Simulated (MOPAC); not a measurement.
**C2H8AsSi (SMILES [CH2][AsH][SiH2]C), step by step**

We compute a geometry optimisation (doublet C2H8AsSi, PM3), then vibrational wavenumbers (doublet C2H8AsSi, PM3), then the charge distribution (doublet C2H8AsSi, PM3), then the energy (quartet C2H8AsSi, PM3), then a structure relaxation (quartet C2H8AsSi, PM3) of C2H8AsSi. 

Program for the calculation: MOPAC 23.2.5.

4 further runs of the same task are left out: 4 set aside as unsound or not needed.

### 1 The structure to begin with

The species is C2H8AsSi (12 atoms), meant as a doublet with charge 0. SMILES: `[CH2][AsH][SiH2]C`. Geometry: a GFN2-xTB relaxation, a rough one for these elements and not checked as a minimum. This is one conformer, not always the lowest. The run starts from this shape.

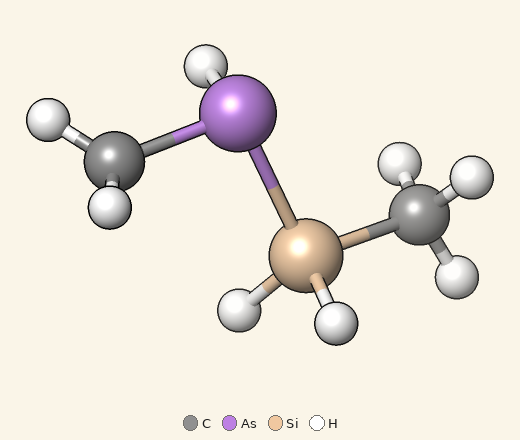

The structure, seen from a chosen angle (carbon grey, arsenic purple, silicon light orange, hydrogen white).

### 2 A geometry optimisation at PM3 (COSMO water) (run 1)

Contents of job.mop:

```
pm3 precise eps=78.4 lbfgs uhf cycles=300 doublet gnorm=0.1 aux(precision=6) threads=1
PM3 optimise
[CH2][AsH][SiH2]C
C     -0.583780 1     2.545440 1     0.476690 1
As     0.336800 1     1.047850 1     1.093160 1
Si    -0.495630 1    -0.581550 1    -0.387550 1
C      0.638190 1    -2.101810 1    -0.237350 1
H     -1.622600 1     2.655320 1     0.760220 1
H     -0.074720 1     3.485980 1     0.326100 1
H      1.612280 1     1.302440 1     0.337960 1
H     -1.858370 1    -0.944630 1     0.039970 1
H     -0.571650 1    -0.166360 1    -1.798000 1
H      0.292100 1    -2.917310 1    -0.864160 1
H      0.670940 1    -2.461440 1     0.788020 1
H      1.656450 1    -1.863950 1    -0.535040 1
```

On the command line:

```console
$ mopac job.mop
```

job.out:

```text
MOPAC v23.2.5
PM3 CALCULATION RESULTS
[...]
 *  GNORM      - EXIT WHEN GRADIENT NORM DROPS BELOW 0.100
[...]
           Empirical Formula: C2 H8 As Si  =    12 atoms
      MOLECULAR POINT GROUP   :   C1
[...]
 CYCLE:     1 TIME:   0.016 TIME LEFT:  2.00D  GRAD.:    39.307 HEAT:  27.01397
[...]
 CYCLE:   206 TIME:   0.008 TIME LEFT:  2.00D  GRAD.:     0.069 HEAT:  22.82944
[...]
     HERBERTS TEST WAS SATISFIED IN BFGS
     SCF FIELD WAS ACHIEVED
[...]
          FINAL HEAT OF FORMATION =         22.82679 KCAL/MOL =      95.50728 KJ/MOL
          VAN DER WAALS AREA      =        142.02 SQUARE ANGSTROMS
          DIELECTRIC ENERGY       =         -0.05772 EV
          COSMO AREA              =        142.02 SQUARE ANGSTROMS
          COSMO VOLUME            =        137.50 CUBIC ANGSTROMS
          GRADIENT NORM           =          0.12060          =       0.03481 PER ATOM
          IONIZATION POTENTIAL    =          8.635551 EV
          ALPHA SOMO LUMO (EV)    =         -8.636 -1.016
          BETA  SOMO LUMO (EV)    =         -9.674 -1.257
          NO. OF ALPHA ELECTRONS  =         13
          NO. OF BETA  ELECTRONS  =         12
          MOLECULAR WEIGHT        =        135.0923         POINT GROUP:  C1
[...]
                             CARTESIAN COORDINATES
   1    C       -0.085233822     2.331771882    -0.142165770
   2   As       -0.772788883     1.277283725     1.271780801
   3   Si       -0.803560755    -0.853607774     0.174249338
   4    C        0.781670458    -1.549820064    -0.515085576
   5    H       -0.707750095     2.527160707    -1.000892591
   6    H        0.874551032     2.819524405    -0.126401481
   7    H        0.523071032     1.093752558     2.048857966
   8    H       -1.352268419    -1.776404436     1.212498647
   9    H       -1.817520649    -0.734187950    -0.916244235
  10    H        0.602141049    -2.542496650    -0.945256007
  11    H        1.556273751    -1.666570456     0.249906026
  12    H        1.201425301    -0.926425947    -1.311227116
[...]
              NET ATOMIC CHARGES AND DIPOLE CONTRIBUTIONS
  ATOM NO.   TYPE          CHARGE      No. of ELECS.   s-Pop       p-Pop
    1          C          -0.390598        4.3906     1.27705     3.11355
    2         As           0.271999        4.7280     1.80473     2.92327
    3         Si           0.415802        3.5842     1.00946     2.57473
    4          C          -0.302687        4.3027     1.15646     3.14623
    5          H           0.089776        0.9102     0.91022
    6          H           0.084197        0.9158     0.91580
    7          H          -0.115032        1.1150     1.11503
    8          H          -0.125787        1.1258     1.12579
    9          H          -0.127176        1.1272     1.12718
   10          H           0.070104        0.9299     0.92990
   11          H           0.064998        0.9350     0.93500
   12          H           0.064403        0.9356     0.93560
 DIPOLE           X         Y         Z       TOTAL
 POINT-CHG.    -0.844    -0.673     0.592     1.231
 HYBRID         1.895    -0.561    -1.269     2.349
 SUM            1.051    -1.234    -0.677     1.757
[...]
                    (S**2)  =    0.796011
[...]
 * JOB ENDED NORMALLY *
[...]
```

It took 2.3 s on 1 thread of Arm Neoverse N1, shared host.

The path in brief:

```tsv
step	energy from the first frame kept (eV)	largest force (eV/Å)
0	0.0000	0.9275
9	-0.1070	0.2116
18	-0.1318	0.0907
27	-0.1388	0.0955
36	-0.1402	0.0168
45	-0.1405	0.0105
54	-0.1411	0.0827
63	-0.1349	0.5363
72	-0.1417	0.0201
81	-0.1420	0.0231
90	-0.1420	0.2202
99	-0.1465	0.0914
108	-0.1499	0.1407
117	-0.1534	0.1320
126	-0.1620	0.0957
135	-0.1719	0.0874
144	-0.1759	0.0426
153	-0.1773	0.0898
162	-0.1797	0.0297
171	-0.1807	0.0156
180	-0.1813	0.0165
189	-0.1816	0.0067
198	-0.1815	0.0093
205	-0.1815	0.0013
```

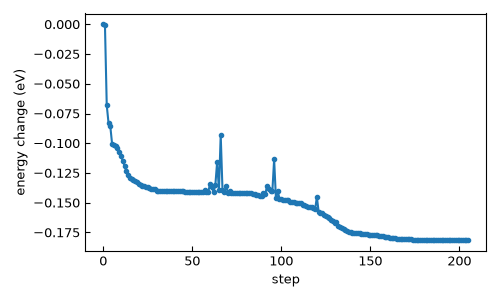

Energy along the run.

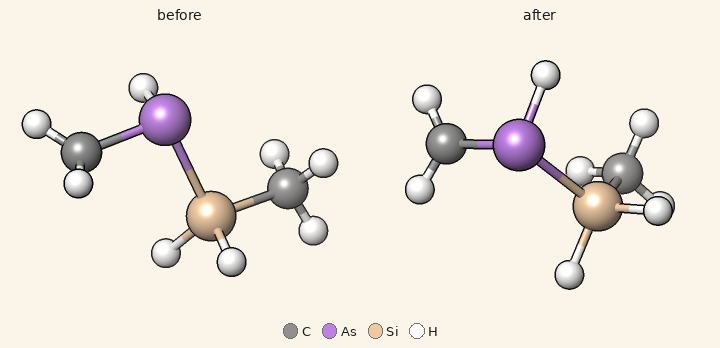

Before and after, at one scale.

After the run. Bond lengths: C1–As2 1.893 Å, As2–Si3 2.397 Å, Si3–C4 1.864 Å, C1–H5 1.078 Å, C1–H6 1.077 Å, As2–H7 1.522 Å, Si3–H8 1.494 Å, Si3–H9 1.494 Å, C4–H10 1.097 Å, C4–H11 1.095 Å, C4–H12 1.095 Å. Some angles: C1–As2–Si3 99.1°, As2–Si3–C4 119.4°, C1–As2–H7 98.0°, Si3–As2–H7 97.9°, As2–C1–H5 119.1°, As2–C1–H6 124.4°, As2–Si3–H8 103.6°, As2–Si3–H9 105.8°, C4–Si3–H8 109.8°, C4–Si3–H9 109.7°.

### 3 Vibrational wavenumbers at PM3 (COSMO water) (run 2)

Contents of mol.mop:

```
let force uhf thermo(100,1000,300) eps=78.4 pm3 aux(precision=6) t=10m threads=1
C2H8AsSi
[CH2][AsH][SiH2]C
C     -0.085234 +1     2.331772 +1    -0.142166 +1
As    -0.772789 +1     1.277284 +1     1.271781 +1
Si    -0.803561 +1    -0.853608 +1     0.174249 +1
C      0.781670 +1    -1.549820 +1    -0.515086 +1
H     -0.707750 +1     2.527161 +1    -1.000893 +1
H      0.874551 +1     2.819524 +1    -0.126401 +1
H      0.523071 +1     1.093753 +1     2.048858 +1
H     -1.352268 +1    -1.776404 +1     1.212499 +1
H     -1.817521 +1    -0.734188 +1    -0.916244 +1
H      0.602141 +1    -2.542497 +1    -0.945256 +1
H      1.556274 +1    -1.666570 +1     0.249906 +1
H      1.201425 +1    -0.926426 +1    -1.311227 +1
```

On the command line:

```console
$ mopac mol.mop
```

mol.out:

```text
MOPAC v23.2.5
PM3 CALCULATION RESULTS
[...]
           Empirical Formula: C2 H8 As Si  =    12 atoms
      MOLECULAR POINT GROUP   :   C1
[...]
 DIPOLE           X         Y         Z       TOTAL
 POINT-CHG.     1.123     0.164    -0.479     1.231
 HYBRID        -1.323     1.280     1.459     2.349
 SUM           -0.201     1.444     0.980     1.757
          GRADIENT NORM =   0.14584
[...]
          ZERO POINT ENERGY      51.714 KCAL/MOL
[...]
 FREQUENCY            44.43         Si 3 -- C  4         +20.2% (999.0%)      0.0%
[...]
 FREQUENCY            94.93         C  4 -- H 12         +23.8% (469.2%)     13.6%
[...]
 FREQUENCY          3124.55         C  4 -- H 12         +49.5% ( 72.5%)     97.3%
[...]
 FREQUENCY          3182.94         C  1 -- H  5         +65.4% ( 80.2%)     98.2%
[...]
 FREQUENCY          3211.97         C  1 -- H  6         +64.1% ( 81.8%)     98.3%
[...]
 FREQUENCY          3225.70         C  4 -- H 12         +36.4% ( 57.9%)     97.7%
[...]
   TEMP. (K)   PARTITION FUNCTION   H.O.F.    ENTHALPY  HEAT CAPACITY ENTROPY
                                   KCAL/MOL   CAL/MOLE    CAL/K/MOL  CAL/K/MOL
 298.00  VIB.     0.3076D+03                  3568.4352    22.7248    23.3586
         ROT.     0.2034D+06                   888.2803     2.9808    27.2703
         INT.     0.6256D+08                  4456.7155    25.7056    50.6289
         TRA.     0.1518D+28                  1480.4672     4.9680    40.6124
         TOT.                       22.831    5937.1827    30.6736    91.2412
 100.00  VIB.     0.4708D+01                   444.1448     8.7800     7.5200
         ROT.     0.3954D+05                   298.0806     2.9808    24.0155
[...]
           FORCE CONSTANT IN CARTESIAN COORDINATES (Millidynes/A)
    ATOM   CHEMICAL       X               Y               Z
   NUMBER   SYMBOL  FORCE CONSTANT  FORCE CONSTANT  FORCE CONSTANT
      1       C        5.685217        1.797681        7.365877
      2      As        2.681279        1.881131        3.284753
      3      Si        3.356535        2.981719        3.457049
      4       C        7.286085        6.551046        6.187602
      5       H        1.732156        0.600176        3.946924
      6       H        2.129650        0.735313        3.428121
      7       H        0.348397        0.243803        2.725441
      8       H        2.069793        0.214144        0.267005
      9       H        0.498167        0.410985        1.685140
     10       H        1.016735        5.040063        0.701968
[...]
 * JOB ENDED NORMALLY *
[...]
```

Wall time 0.7 s (1 thread of Arm Neoverse N1, shared host).

### 4 The charge distribution at PM3 (COSMO water) (run 3)

Contents of run.mop:

```
PM3 PRTINT 1SCF DOUBLET EPS=78.4 CHARGE=0 DENSITY PL AUX(PRECISION=6) THREADS=1
C2H8AsSi

C     -0.085234 1     2.331772 1    -0.142166 1
As    -0.772789 1     1.277284 1     1.271781 1
Si    -0.803561 1    -0.853608 1     0.174249 1
C      0.781670 1    -1.549820 1    -0.515086 1
H     -0.707750 1     2.527161 1    -1.000893 1
H      0.874551 1     2.819524 1    -0.126401 1
H      0.523071 1     1.093753 1     2.048858 1
H     -1.352268 1    -1.776404 1     1.212499 1
H     -1.817521 1    -0.734188 1    -0.916244 1
H      0.602141 1    -2.542497 1    -0.945256 1
H      1.556274 1    -1.666570 1     0.249906 1
H      1.201425 1    -0.926426 1    -1.311227 1
```

On the command line:

```console
$ mopac run.mop
```

run.out:

```text
MOPAC v23.2.5
PM3 CALCULATION RESULTS
[...]
           Empirical Formula: C2 H8 As Si  =    12 atoms
      MOLECULAR POINT GROUP   :   C1
[...]
     SCF FIELD WAS ACHIEVED
[...]
          FINAL HEAT OF FORMATION =         22.82676 KCAL/MOL =      95.50715 KJ/MOL
          VAN DER WAALS AREA      =        142.02 SQUARE ANGSTROMS
          DIELECTRIC ENERGY       =         -0.05771 EV
          COSMO AREA              =        142.02 SQUARE ANGSTROMS
          COSMO VOLUME            =        137.50 CUBIC ANGSTROMS
          IONIZATION POTENTIAL    =          8.635469 EV
          ALPHA SOMO LUMO (EV)    =         -8.635 -1.016
          BETA  SOMO LUMO (EV)    =         -9.674 -1.257
          NO. OF ALPHA ELECTRONS  =         13
          NO. OF BETA  ELECTRONS  =         12
          MOLECULAR WEIGHT        =        135.0923         POINT GROUP:  C1
[...]
                             CARTESIAN COORDINATES
   1    C       -0.085234000     2.331772000    -0.142166000
   2   As       -0.772789000     1.277284000     1.271781000
   3   Si       -0.803561000    -0.853608000     0.174249000
   4    C        0.781670000    -1.549820000    -0.515086000
   5    H       -0.707750000     2.527161000    -1.000893000
   6    H        0.874551000     2.819524000    -0.126401000
   7    H        0.523071000     1.093753000     2.048858000
   8    H       -1.352268000    -1.776404000     1.212499000
   9    H       -1.817521000    -0.734188000    -0.916244000
  10    H        0.602141000    -2.542497000    -0.945256000
  11    H        1.556274000    -1.666570000     0.249906000
  12    H        1.201425000    -0.926426000    -1.311227000
[...]
              NET ATOMIC CHARGES AND DIPOLE CONTRIBUTIONS
  ATOM NO.   TYPE          CHARGE      No. of ELECS.   s-Pop       p-Pop
    1          C          -0.390600        4.3906     1.27705     3.11355
    2         As           0.272009        4.7280     1.80473     2.92326
    3         Si           0.415750        3.5842     1.00948     2.57477
    4          C          -0.302670        4.3027     1.15646     3.14621
    5          H           0.089791        0.9102     0.91021
    6          H           0.084211        0.9158     0.91579
    7          H          -0.114990        1.1150     1.11499
    8          H          -0.125807        1.1258     1.12581
    9          H          -0.127199        1.1272     1.12720
   10          H           0.070103        0.9299     0.92990
   11          H           0.065001        0.9350     0.93500
   12          H           0.064402        0.9356     0.93560
 DIPOLE           X         Y         Z       TOTAL
 POINT-CHG.    -0.843    -0.672     0.592     1.230
 HYBRID         1.895    -0.561    -1.269     2.349
 SUM            1.052    -1.233    -0.677     1.757
[...]
                    (S**2)  =    0.796039
[...]
 * JOB ENDED NORMALLY *
[...]
```

Wall time 0.08 s (1 thread of Arm Neoverse N1, shared host).

Atomic charges (e):

```tsv
atom	program's own
C1	-0.391
As2	+0.272
Si3	+0.416
C4	-0.303
H5	+0.090
H6	+0.084
H7	-0.115
H8	-0.126
H9	-0.127
H10	+0.070
H11	+0.065
H12	+0.064
```

(Continued in part 2 of 2.)
